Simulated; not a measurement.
# 2H-MoS2 hexagonal flake, bare edges (36 atoms): cost and accuracy of settings

One fixed geometry of 2H-MoS2 hexagonal flake, bare edges (36 atoms) is solved on a ladder of settings. A setting counts as converged where the r.m.s. difference of forces stays under 1 % of the r.m.s. force.

Calculated with an electronic-structure code; Kohn-Sham DFT, PBE, PAW (set soft_2), plane waves.

## Step 1: The structure

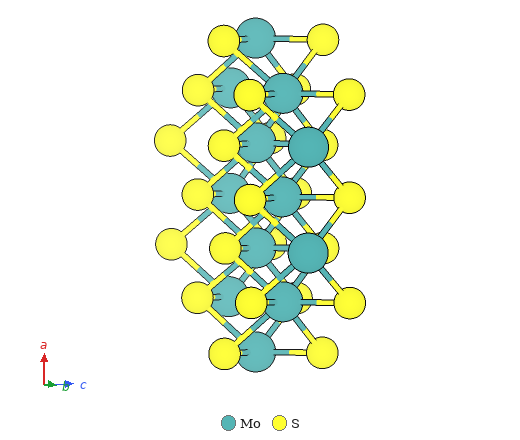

Start, viewed nearly along b; molybdenum teal, sulfur yellow.

The cell holds 36 atoms: 12 Mo and 24 S. Its edges and angles: a = 19.480 Å, b = 19.122 Å, c = 13.130 Å, α = 90.0°, β = 90.0°, γ = 90.0°. It derives from MoS2 (2H-MoS2). 2H-MoS2 (a = 3.16 Å), rectangular cell with x along the zigzag direction; hexagon of inner radius 6 Å, 10 Å of vacuum; not relaxed, displaced by a Gaussian of 0.02 Å. Vacuum lies along a, b and c.

What the set-up can't give: The main run has no spin polarisation, so moments on Mo can't form in it, and no Hubbard term.

## Step 2: Plane-wave single point

The first run fixes the reference, at a cutoff of 420 eV.

input.yaml reads:

```yaml
crystal:
  lattice:
    - [19.48, 0.0, 0.0]
    - [0.0, 19.12213, 0.0]
    - [0.0, 0.0, 13.13]
  atoms:
    - { symbol: Mo, position: [0.25585, 0.45223, 0.49969] }
    - { symbol: S, position: [0.25626, 0.54606, 0.6185] }
    - { symbol: S, position: [0.25588, 0.54788, 0.38186] }
    - { symbol: Mo, position: [0.33805, 0.30856, 0.49898] }
    - { symbol: S, position: [0.4181, 0.26207, 0.6215] }
    - { symbol: S, position: [0.41895, 0.26169, 0.38169] }
    - { symbol: Mo, position: [0.41765, 0.45338, 0.49965] }
    - { symbol: S, position: [0.33758, 0.40245, 0.62047] }
    - { symbol: S, position: [0.33952, 0.40438, 0.38066] }
    - { symbol: Mo, position: [0.33752, 0.59683, 0.5006] }
    - { symbol: S, position: [0.41923, 0.54912, 0.61893] }
    - { symbol: S, position: [0.41988, 0.5475, 0.38382] }
    - { symbol: Mo, position: [0.41703, 0.73691, 0.49899] }
    - { symbol: S, position: [0.33738, 0.68985, 0.62036] }
    - { symbol: S, position: [0.3389, 0.69088, 0.38228] }
    - { symbol: Mo, position: [0.49862, 0.30968, 0.50147] }
    - { symbol: S, position: [0.58263, 0.26117, 0.61999] }
    - { symbol: S, position: [0.58024, 0.26034, 0.37941] }
    - { symbol: Mo, position: [0.58114, 0.45231, 0.50024] }
    - { symbol: S, position: [0.50036, 0.40361, 0.6184] }
    - { symbol: S, position: [0.49997, 0.40567, 0.381] }
    - { symbol: Mo, position: [0.50074, 0.59623, 0.49855] }
    - { symbol: S, position: [0.57953, 0.54862, 0.61687] }
    - { symbol: S, position: [0.57969, 0.54589, 0.38138] }
    - { symbol: Mo, position: [0.58185, 0.74052, 0.49817] }
    - { symbol: S, position: [0.50122, 0.69071, 0.61972] }
    - { symbol: S, position: [0.49898, 0.69027, 0.37972] }
    - { symbol: Mo, position: [0.6627, 0.30985, 0.50317] }
    - { symbol: Mo, position: [0.74391, 0.45267, 0.49913] }
    - { symbol: S, position: [0.66203, 0.40484, 0.61545] }
    - { symbol: S, position: [0.66227, 0.40395, 0.3824] }
    - { symbol: Mo, position: [0.66179, 0.59726, 0.5008] }
    - { symbol: S, position: [0.743, 0.5465, 0.61993] }
    - { symbol: S, position: [0.74247, 0.54618, 0.38086] }
    - { symbol: S, position: [0.66153, 0.68862, 0.6195] }
    - { symbol: S, position: [0.6622, 0.69105, 0.37839] }
kpoints:
  mp_grid: { grid: [1, 1, 1] }
hamiltonian:
  xc: pbe
scf:
  occupations: { method: fermi_dirac, width: 0.05 }
output:
  forces: true
  populations: true
  dos:
    method: { smearing: { sigma: 0.15 } }
    de: 0.1
    projected: { site_lists: { Mo: [Mo], S: [S] } }
  eigenvalues: true
  write_density: true
  write_potential: true
  volumetric_format: npy
  elf: true
```

Run with:

```sh
dft run input.yaml --threads 8 --pin off --max-ram 15872MiB --backend cpu --events-out ev --progress --plain --runs-dir out
```

Numbers of over 12 decimals in the logs are rounded to 6 here.

What it wrote:

```text
Engine: dft, x86_64-unknown-linux-gnu
Pseudopotentials: kind: paw
Pseudopotential: Mo, paw, valence charge 14, recommended cutoff 420 eV (normal), Mo.paw
Pseudopotential: S, paw, valence charge 6, recommended cutoff 420 eV (normal), S.paw
[... 5 lines on functional and potentials left out ...]
Crystal: 36 atoms, lattice volume = 4890.913 Å³
Basis set: ecut = 420 eV, 95589 PW (Γ), exchange–correlation on 270×256×180 points (8 copies of the dense FFT grid, shifted against one another)
Bands: 192, of which v1, the nominal top of the filled ones, is band 156 counted from 1 (155 counted from 0)
Symmetry: 1 space group operations
Space group: P1 (ITA 1), of the structure as read, at distance tolerance 1.7e-4 Å
k-points: 1
[... 5 lines on functional and potentials left out ...]
Initial density: superposition of atomic densities (neutral atoms: chi_scale 0, normalization atom), corrected by the library's trained network
Initial wavefunctions: pseudopotential atomic-orbital guess
Functional: x = pbe(κ = 0.804, μ = 0.219515), c = pbe(β = 0.066725)
SCF iter   1: F=—  HF=-81127.740575 eV  |F-HF|=—  |Δ(HF+E_count)|=         —  Δρ=4.99e-3  dr2=2.76e0  ethr=1.77e-3  ⟨swp⟩=8.0  Hψ=853  notcnv=0
preconditioner: auto → LDOS  [insulator: Δε(μ)=0.172 eV  Ē_g=6.590 eV  σ=0.050 eV  W_gap=0.69  n_scr=430 (ndim 8)  ℏωp=7.8 eV  f_vac=0.795  D(μ)=19.26/eV (n_scr^D=46)  ε∞_Penn≈2.4  β→1.0]
SCF iter   2: F=—  HF=-81127.681490 eV  |F-HF|=—  |Δ(HF+E_count)|=   5.91e-2  Δρ=2.97e-3  dr2=9.79e-1  ethr=8.83e-4  ⟨swp⟩=3.0  Hψ=355  notcnv=0  defer=8
SCF iter   3: F=—  HF=-81127.597694 eV  |F-HF|=—  |Δ(HF+E_count)|=   8.38e-2  Δρ=1.05e-3  dr2=1.54e-1  ethr=3.14e-4  ⟨swp⟩=2.0  Hψ=274  notcnv=0  defer=8
SCF iter   4: F=—  HF=-81127.588315 eV  |F-HF|=—  |Δ(HF+E_count)|=   9.38e-3  Δρ=3.16e-4  dr2=1.17e-2  ethr=4.93e-5  ⟨swp⟩=2.0  Hψ=237  notcnv=0  defer=8
SCF iter   5: F=—  HF=-81127.588122 eV  |F-HF|=—  |Δ(HF+E_count)|=   1.93e-4  Δρ=1.22e-4  dr2=1.35e-3  ethr=3.74e-6  ⟨swp⟩=2.0  Hψ=291  notcnv=0  defer=8
SCF iter   6: F=—  HF=-81127.588409 eV  |F-HF|=—  |Δ(HF+E_count)|=   2.87e-4  Δρ=4.71e-5  dr2=2.36e-4  ethr=4.33e-7  ⟨swp⟩=2.0  Hψ=268  notcnv=0  defer=8
SCF iter   7: F=—  HF=-81127.588469 eV  |F-HF|=—  |Δ(HF+E_count)|=   6.00e-5  Δρ=1.73e-5  dr2=2.92e-5  ethr=7.56e-8  ⟨swp⟩=2.0  Hψ=290  notcnv=0  defer=8
SCF iter   8: F=—  HF=-81127.587527 eV  |F-HF|=—  |Δ(HF+E_count)|=   9.42e-4  Δρ=4.86e-6  dr2=2.20e-6  ethr=9.37e-9  ⟨swp⟩=2.0  Hψ=302  notcnv=0  defer=8
SCF iter   9: F=—  HF=-81127.587531 eV  |F-HF|=—  |Δ(HF+E_count)|=   3.77e-6  Δρ=2.00e-6  dr2=4.81e-7  ethr=7.05e-10  ⟨swp⟩=2.0  Hψ=298  notcnv=0  defer=8
SCF iter  10: F=—  HF=-81127.587532 eV  |F-HF|=—  |Δ(HF+E_count)|=   8.74e-7  Δρ=1.18e-6  dr2=2.13e-7  ethr=1.54e-10  ⟨swp⟩=2.0  Hψ=271  notcnv=0  defer=8
SCF iter  11: F=-81127.587532 eV  HF=-81127.587532 eV  |F-HF|=8.59e-8  |Δ(HF+E_count)|=   9.44e-8  Δρ=4.50e-7  dr2=2.96e-8  ethr=3.21e-11  ⟨swp⟩=20.0  Hψ=1467  notcnv=0
SCF 1 converged in 11 iterations: F = -81127.587532 eV  dr2 = 2.96e-8
  greatest PAW one-centre occupation: 0.998 electrons in one spin orbital (limit 2), on the Mo atom at site 21 (counted from 0), in its partial waves of l = 0
WARN: The output density's exchange-correlation potential varies sharply where the density is thin. Do not read a vacuum level from v_tot or v_xc, or from such a field of the output density. On a cell that repeats whose density bears no net charge and no dipole along the vacuum's axis use v_es (v_loc + v_h of the components); [...]
SCF converged after 11 iterations
Free energy (F): -81127.587532 eV
Harris-Foulkes:  -81127.587532 eV  (|F-HF|=8.59e-8)
Internal energy: -81127.410460 eV  (E = F + TS)
E sigma→0 (E₀):  -81127.498996 eV
Entropy (-TS):   -0.177072 eV (-4.919 meV/atom)
Fermi energy:    -2.808278 eV
--- Per-component energies (eV) ---
  E_band       = -6035.287758
  E_kinetic    = 7820.286103
  E_local      = -138800.484358  (includes V_loc(G=0)·N_el)
  E_nonlocal   = 2404.065330
  E_hartree    = 64596.496381
  E_xc         = -4504.955360
  E_vxc        = -4808.341365  (∫ρ·V_xc dr)
  E_paw        = -52820.861422  (= ΣΔE_a)
  E_vpaw       = -1843.831221  (= ΣTr[D̂ρ^β])
  E_aug_tail   = 0.000506  (compensation charges beyond the density's cutoff)
  E_ewald      = 40178.042358
  E_smearing   = -0.177072  (= −TS)
  E_closure    = -0.000000  (closes the sum)
  Σ components = -81127.587532   (vs F -81127.587532, Δ=0.00e0)
--- Forces (eV/Å), atoms counted from 1 ---
  atom   1  Mo     2.33560380     1.05236869    -0.03123805
  atom   2  S     -0.10820716    -0.60295134    -0.48618637
  atom   3  S     -0.06291322    -0.71909998     0.55944442
  atom   4  Mo     1.90871008     1.25465564     0.12293361
  atom   5  S     -0.61726698     0.19935797    -0.68132223
  atom   6  S     -0.67926510     0.13578186     0.49030743
  atom   7  Mo     0.80074406    -0.35288488     0.63103422
  atom   8  S     -1.00660846    -0.23898117    -0.75194003
  atom   9  S     -1.34407846    -0.46886260     0.44855522
  atom  10  Mo    -0.77156430    -0.19626862     0.09581416
  atom  11  S      0.00845952    -0.13794672    -0.06045134
  atom  12  S     -0.27300005     0.19659048    -0.55297580
  atom  13  Mo     0.47743020    -2.04400308     0.37900461
  atom  14  S      0.49829974     0.63953959    -0.46819740
[...]
atom  35  S     -0.46968206     0.94574616    -0.51910043
  atom  36  S     -0.61704994     0.57902061     0.79124765
  max |Σ_I F_I| component: 2.92e-5 eV/Å
--- Band table (eV) ---
  k-point 0: bands = ["-64.3940", "-64.3909", "-64.3734", "-64.3604", [... 176 levels ...], "-0.9774", "-0.9271", "-0.8794", "-0.8415", "-0.6548", "-0.6350", "-0.4344", "-0.3559", "-0.2690", "-0.0268", "0.0402", "0.2113"]
--- Löwdin populations: 36 sites ---
  site symbol       q [e]
     0     Mo     13.5363
     1      S      6.2075
     2      S      6.2218
[...]
35      S      6.2192
  spilling = 0.007507 (of n_electrons = 312.000000)
```

Run time: 8.4 s. Hardware: 8 threads of AMD EPYC 9R45, shared host; peak memory 3.6 GiB; 58 s of CPU time.

The column dr2 measures how far the density is from self-consistency, as an energy; F and HF (Harris–Foulkes) agree once it is small.

The program notes that the exchange-correlation potential is rough where the density is thin.

Read from the output:

- free energy: -81127.5875 eV
- free energy per atom: -2253.5441 eV/atom
- SCF cycles: 11
- r.m.s. force component: 0.7698 eV/Å
- longest force: 2.901 eV/Å
- Fermi energy: -2.808 eV
- levels partly filled by over 2 per cent: 5
- spilling of the projection: 0.007507

The r.m.s. force component of 0.77 eV/Å sets the scale for the differences below.

## Step 3: Cutoff 300 eV

A lower cutoff means fewer plane waves; the question is what that does to the forces. It goes from 420 to 300 eV.

input.yaml, the sections that differ from step 2:

```yaml
output:
  forces: true
  populations: true
  dos:
    method: { smearing: { sigma: 0.08 } }
    de: 0.1
    projected: { site_lists: { Mo: [Mo], S: [S] } }
  eigenvalues: true
basis:
  ecutwfc: "300 eV"
# crystal, kpoints, hamiltonian, scf: as in step 2
```

What it wrote:

```text
Warning: basis.ecutwfc = 300 eV is below the records' recommended 420 eV, and the density's cutoff is lower with it unless basis.ecutrho_ratio is high enough to keep the records' density cutoff: compare with a run at a higher cutoff
[...]
Crystal: 36 atoms, lattice volume = 4890.913 Å³
Basis set: ecut = 300 eV, 57717 PW (Γ), exchange–correlation on 240×240×150 points (8 copies of the dense FFT grid, shifted against one another)
Bands: 192, of which v1, the nominal top of the filled ones, is band 156 counted from 1 (155 counted from 0)
Symmetry: 1 space group operations
[...]
k-points: 1
[...]
SCF iter   1: F=—  HF=-81126.797070 eV  |F-HF|=—  |Δ(HF+E_count)|=         —  Δρ=5.14e-3  dr2=2.87e0  ethr=1.77e-3  ⟨swp⟩=8.0  Hψ=876  notcnv=0  defer=3
[...]
SCF iter  11: F=-81126.625978 eV  HF=-81126.625977 eV  |F-HF|=9.79e-8  |Δ(HF+E_count)|=   1.91e-7  Δρ=4.68e-7  dr2=3.28e-8  ethr=3.21e-11  ⟨swp⟩=14.0  Hψ=735  notcnv=0
SCF 1 converged in 11 iterations: F = -81126.625978 eV  dr2 = 3.28e-8
[...]
SCF converged after 11 iterations
Free energy (F): -81126.625978 eV
[...]
Internal energy: -81126.449092 eV  (E = F + TS)
E sigma→0 (E₀):  -81126.537535 eV
Entropy (-TS):   -0.176885 eV (-4.913 meV/atom)
Fermi energy:    -2.809598 eV
[...]
--- Forces (eV/Å), atoms counted from 1 ---
  atom   1  Mo     2.31089239     1.04537465    -0.03194095
  atom   2  S     -0.11428073    -0.59794335    -0.47291511
  atom   3  S     -0.06884918    -0.71483745     0.54698091
  atom   4  Mo     1.89093400     1.23325588     0.12381590
  atom   5  S     -0.61767712     0.19192121    -0.66884215
  atom   6  S     -0.67883828     0.12752792     0.47621150
  atom   7  Mo     0.80120365    -0.35668070     0.63675426
  atom   8  S     -1.00758341    -0.23664502    -0.73333042
  atom   9  S     -1.34748526    -0.46819123     0.42735393
  atom  10  Mo    -0.78519737    -0.19352035     0.09580666
  atom  11  S      0.00878553    -0.13880043    -0.04056232
  atom  12  S     -0.27535588     0.19799526    -0.57640678
  atom  13  Mo     0.47157176    -2.01870443     0.38337572
  atom  14  S      0.49192201     0.64482021    -0.45419977
[...]
atom  35  S     -0.46418272     0.95312886    -0.50564311
  atom  36  S     -0.61122400     0.58238746     0.77922507
  max |Σ_I F_I| component: 3.89e-5 eV/Å
--- Band table (eV) ---
[...]
--- Löwdin populations: 36 sites ---
  site symbol       q [e]
     0     Mo     13.5370
     1      S      6.2074
     2      S      6.2216
[...]
35      S      6.2191
  spilling = 0.007471 (of n_electrons = 312.000000)
```

It took 5.2 s on 8 threads; peak memory 2.4 GiB; 35 s of CPU time.

The program notes that the cutoff lies under the one recommended for these potentials.

Forces differ from the reference by 11 meV/Å r.m.s., 1.5 % of their size, over a tolerance of 1 %; the energy by +27 meV/atom. The setting is coarser than the default on purpose.

## Step 4: Repeat of the reference

The input is that of the reference in all keys that bear on the result, so the run is a repeat.

input.yaml, as its differences from that of step 3:

```diff
@@ -17,3 +17,3 @@
   dos:
-    method: { smearing: { sigma: 0.08 } }
+    method: { smearing: { sigma: 0.15 } }
     de: 0.1
@@ -21,3 +21 @@
   eigenvalues: true
-basis:
-  ecutwfc: "300 eV"
```

What it wrote:

```text
[...]
Crystal: 36 atoms, lattice volume = 4890.913 Å³
Basis set: ecut = 420 eV, 95589 PW (Γ), exchange–correlation on 270×256×180 points (8 copies of the dense FFT grid, shifted against one another)
Bands: 192, of which v1, the nominal top of the filled ones, is band 156 counted from 1 (155 counted from 0)
Symmetry: 1 space group operations
[...]
k-points: 1
[...]
SCF iter   1: F=—  HF=-81127.740575 eV  |F-HF|=—  |Δ(HF+E_count)|=         —  Δρ=4.99e-3  dr2=2.76e0  ethr=1.77e-3  ⟨swp⟩=8.0  Hψ=853  notcnv=0
[...]
SCF iter  10: F=—  HF=-81127.587532 eV  |F-HF|=—  |Δ(HF+E_count)|=   8.74e-7  Δρ=1.18e-6  dr2=2.13e-7  ethr=1.54e-10  ⟨swp⟩=2.0  Hψ=271  notcnv=0  defer=8
SCF iter  11: F=-81127.587532 eV  HF=-81127.587532 eV  |F-HF|=8.60e-8  |Δ(HF+E_count)|=   9.44e-8  Δρ=4.49e-7  dr2=2.95e-8  ethr=3.21e-11  ⟨swp⟩=14.0  Hψ=740  notcnv=0
SCF 1 converged in 11 iterations: F = -81127.587532 eV  dr2 = 2.95e-8
[...]
SCF converged after 11 iterations
Free energy (F): -81127.587532 eV
[...]
Internal energy: -81127.410460 eV  (E = F + TS)
E sigma→0 (E₀):  -81127.498996 eV
Entropy (-TS):   -0.177072 eV (-4.919 meV/atom)
Fermi energy:    -2.808278 eV
[...]
Σ components = -81127.587532   (vs F -81127.587532, Δ=0.00e0)
--- Forces (eV/Å), atoms counted from 1 ---
  atom   1  Mo     2.33560686     1.05237026    -0.03123849
  atom   2  S     -0.10820705    -0.60295155    -0.48618639
  atom   3  S     -0.06291324    -0.71910013     0.55944436
  atom   4  Mo     1.90871580     1.25465644     0.12293371
[...]
atom  36  S     -0.61705004     0.57902081     0.79124759
  max |Σ_I F_I| component: 1.80e-5 eV/Å
--- Band table (eV) ---
[...]
--- Löwdin populations: 36 sites ---
  site symbol       q [e]
     0     Mo     13.5363
     1      S      6.2075
     2      S      6.2218
[...]
35      S      6.2192
  spilling = 0.007507 (of n_electrons = 312.000000)
```

Wall time 7.8 s (8 threads); peak memory 3.6 GiB; 55 s of CPU time.

Forces differ from the reference by 0.003 meV/Å r.m.s., 3.0e-4 % of their size.

## Step 5: Dispersion D4

Semilocal functionals miss long-range dispersion, so a term for it is added. Such a term doesn't depend on the density, so the levels stay.

This step: Kohn-Sham DFT, PBE+D4, PAW (set soft_2), plane waves.

input.yaml, as its differences from that of step 4:

```diff
@@ -11,2 +11,3 @@
   xc: pbe
+  dispersion: d4
 scf:
```

What it wrote:

```text
[...]
Crystal: 36 atoms, lattice volume = 4890.913 Å³
Basis set: ecut = 420 eV, 95589 PW (Γ), exchange–correlation on 270×256×180 points (8 copies of the dense FFT grid, shifted against one another)
Bands: 192, of which v1, the nominal top of the filled ones, is band 156 counted from 1 (155 counted from 0)
Symmetry: 1 space group operations
[...]
k-points: 1
[...]
SCF iter   1: F=—  HF=-81135.644129 eV  |F-HF|=—  |Δ(HF+E_count)|=         —  Δρ=4.99e-3  dr2=2.76e0  ethr=1.77e-3  ⟨swp⟩=8.0  Hψ=853  notcnv=0
[...]
SCF iter  10: F=—  HF=-81135.491086 eV  |F-HF|=—  |Δ(HF+E_count)|=   8.74e-7  Δρ=1.18e-6  dr2=2.13e-7  ethr=1.54e-10  ⟨swp⟩=2.0  Hψ=271  notcnv=0  defer=8
SCF iter  11: F=-81135.491086 eV  HF=-81135.491086 eV  |F-HF|=8.60e-8  |Δ(HF+E_count)|=   9.44e-8  Δρ=4.49e-7  dr2=2.95e-8  ethr=3.21e-11  ⟨swp⟩=14.0  Hψ=740  notcnv=0
SCF 1 converged in 11 iterations: F = -81135.491086 eV  dr2 = 2.95e-8
[...]
SCF converged after 11 iterations
Free energy (F): -81135.491086 eV
[...]
Internal energy: -81135.314015 eV  (E = F + TS)
E sigma→0 (E₀):  -81135.402551 eV
Entropy (-TS):   -0.177072 eV (-4.919 meV/atom)
Fermi energy:    -2.808278 eV
[...]
Σ components = -81135.491086   (vs F -81135.491086, Δ=0.00e0)
--- Forces (eV/Å), atoms counted from 1 ---
  atom   1  Mo     2.42244918     1.05849552    -0.03102297
  atom   2  S     -0.01732360    -0.61295798    -0.54842243
  atom   3  S      0.02872659    -0.72933225     0.62139839
  atom   4  Mo     1.97444304     1.32689472     0.12312167
[...]
atom  36  S     -0.67220193     0.50367014     0.85621235
  max |Σ_I F_I| component: 1.80e-5 eV/Å
--- Band table (eV) ---
[...]
--- Löwdin populations: 36 sites ---
  site symbol       q [e]
     0     Mo     13.5363
     1      S      6.2075
     2      S      6.2218
[...]
35      S      6.2192
  spilling = 0.007507 (of n_electrons = 312.000000)
```

Elapsed: 7.8 s, on 8 threads; peak memory 3.6 GiB.

Forces differ from the reference by 63 meV/Å r.m.s., 8.2 % of their size.

## Step 6: Cutoff 600 eV

The basis is enlarged, to see how much basis error the reference still holds. It goes from 420 to 600 eV.

This step: Kohn-Sham DFT, PBE, PAW (set soft_2), plane waves.

input.yaml, as its differences from that of step 5:

```diff
@@ -11,3 +11,2 @@
   xc: pbe
-  dispersion: d4
 scf:
@@ -22 +21,3 @@
   eigenvalues: true
+basis:
+  ecutwfc: "600 eV"
```

What it wrote:

```text
[...]
Crystal: 36 atoms, lattice volume = 4890.913 Å³
Basis set: ecut = 600 eV, 163273 PW (Γ), exchange–correlation on 320×320×216 points (8 copies of the dense FFT grid, shifted against one another)
Bands: 192, of which v1, the nominal top of the filled ones, is band 156 counted from 1 (155 counted from 0)
Symmetry: 1 space group operations
[...]
k-points: 1
[...]
SCF iter   1: F=—  HF=-81127.761283 eV  |F-HF|=—  |Δ(HF+E_count)|=         —  Δρ=5.00e-3  dr2=2.76e0  ethr=1.77e-3  ⟨swp⟩=8.0  Hψ=860  notcnv=0
[...]
SCF iter  10: F=—  HF=-81127.607468 eV  |F-HF|=—  |Δ(HF+E_count)|=   4.87e-7  Δρ=1.19e-6  dr2=2.13e-7  ethr=1.55e-10  ⟨swp⟩=2.0  Hψ=271  notcnv=0  defer=8
SCF iter  11: F=-81127.607468 eV  HF=-81127.607468 eV  |F-HF|=1.59e-8  |Δ(HF+E_count)|=   3.96e-8  Δρ=4.49e-7  dr2=2.91e-8  ethr=3.21e-11  ⟨swp⟩=14.0  Hψ=732  notcnv=0
SCF 1 converged in 11 iterations: F = -81127.607468 eV  dr2 = 2.91e-8
[...]
SCF converged after 11 iterations
Free energy (F): -81127.607468 eV
[...]
Internal energy: -81127.430391 eV  (E = F + TS)
E sigma→0 (E₀):  -81127.518930 eV
Entropy (-TS):   -0.177077 eV (-4.919 meV/atom)
Fermi energy:    -2.808296 eV
[...]
Σ components = -81127.607468   (vs F -81127.607468, Δ=0.00e0)
--- Forces (eV/Å), atoms counted from 1 ---
  atom   1  Mo     2.33645165     1.05256762    -0.03122739
  atom   2  S     -0.10795214    -0.60304884    -0.48663027
  atom   3  S     -0.06264755    -0.71919631     0.55989208
  atom   4  Mo     1.90933820     1.25529474     0.12295214
[...]
atom  36  S     -0.61727287     0.57885254     0.79170656
  max |Σ_I F_I| component: 3.08e-5 eV/Å
--- Band table (eV) ---
[...]
--- Löwdin populations: 36 sites ---
  site symbol       q [e]
     0     Mo     13.5363
     1      S      6.2075
     2      S      6.2218
[...]
35      S      6.2193
  spilling = 0.007508 (of n_electrons = 312.000000)
```

Elapsed: 12 s, on 8 threads; peak memory 5.8 GiB.

Forces differ from the reference by 0.36 meV/Å r.m.s., 0.047 % of their size, well within a tolerance of 1 %; the energy by -0.55 meV/atom. It took 12 s and 11 cycles; the reference's time can't be set against it, since the two runs asked for unlike analyses.

[end of part 1 of 2]

[Logs are printed without paths, hosts, clocks, repeated set-up lines and the standing remarks that a program may print on its own settings, such as how far it seeks lower states.]

[Hosts, paths, dates, database ids (printed as entryN), source tags and the programs' standing remarks are cut or masked in the printed files.]
